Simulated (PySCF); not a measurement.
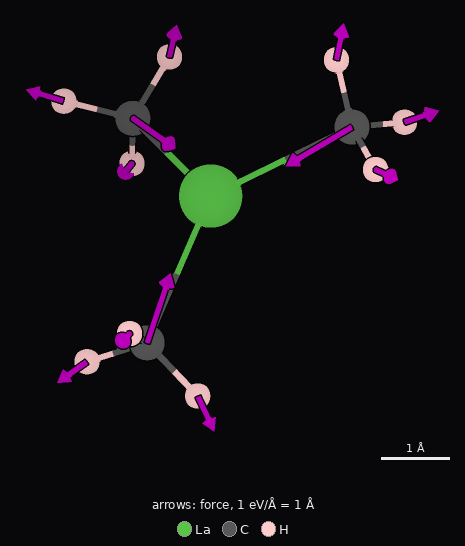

Starting geometry of C3H9La with the computed forces as purple arrows. Style: ball-and-stick. Shown from a free direction.

The calculation used RKS B3LYP, La lcecp-1-SVP with ECP46, C def2-SVP, H def2-SVP; non-relativistic Hamiltonian with scalar-relativistic core potentials; density fitting in PySCF 2.14.0.

The input:
```
mol = gto.M(atom='''
La     0.00000     0.00000     0.00000
C      2.54600    -0.00000     0.00000
H      2.90927     0.51382    -0.89000
H      2.90927     0.51382     0.89000
H      2.90931    -1.02766     0.00000
C     -1.27300     2.20490     0.00000
H     -1.89962     2.26259    -0.89000
H     -1.89962     2.26259     0.89000
H     -0.56467     3.03337     0.00000
C     -1.27300    -2.20490     0.00000
H     -1.00965    -2.77641    -0.89000
H     -1.00965    -2.77641     0.89000
H     -2.34464    -2.00571     0.00000''',
    basis={'La': 'lcecp-1-SVP', 'C': 'def2-SVP', 'H': 'def2-SVP'},
    ecp={'La': 'lcecp-1-SVP'},
    charge=0, spin=0)
mf = dft.RKS(mol, xc='B3LYP')
mf.grids.atom_grid = (50, 194)  # f atoms: at least (60, 302), unpruned
mf = mf.density_fit()  # La AutoAux, C def2-universal-JKFIT, H def2-universal-JKFIT
mf.conv_tol = 1e-08; mf.max_cycle = 55
mf.kernel(dm0)
# quasi-Newton relaxation in Cartesian coordinates to a largest gradient under 0.00045 Eh/bohr, steps kept in the point group
```

Launched with:
```bash
OMP_NUM_THREADS=2 python run.py
```

Is this structure relaxed? If not, where do the atoms go?

Answer. It isn't relaxed: the largest force vector, on C atoms, is 1.25 eV/Å. The final displacements follow the starting forces only in part (cosine between the two patterns 0.42). The largest moves after the best rigid fit, 0.10 Å, are those of H5, H9 and H13. By element the largest moves are H 0.10 Å, C 0.03 Å. La stays in place. Near-neighbour distances that change, for instance: C10–H11 1.090 → 1.112 Å, La1–C10 2.546 → 2.536 Å. Among the angles between lasting bonds that change: La1–C10–H13 109.5° → 116.1°, H11–C10–H12 109.5° → 104.7°, H11–C10–H13 109.5° → 106.0°. Over 11 geometry steps the energy falls by 0.137 eV. Largest force component: 1.2 eV/Å at the start, 0.0017 eV/Å at the end. The run took 52 s on 2 threads of AMD EPYC 9R45 96-Core Processor (Zen 5), with other jobs on the host, peak memory 1.6 GiB.
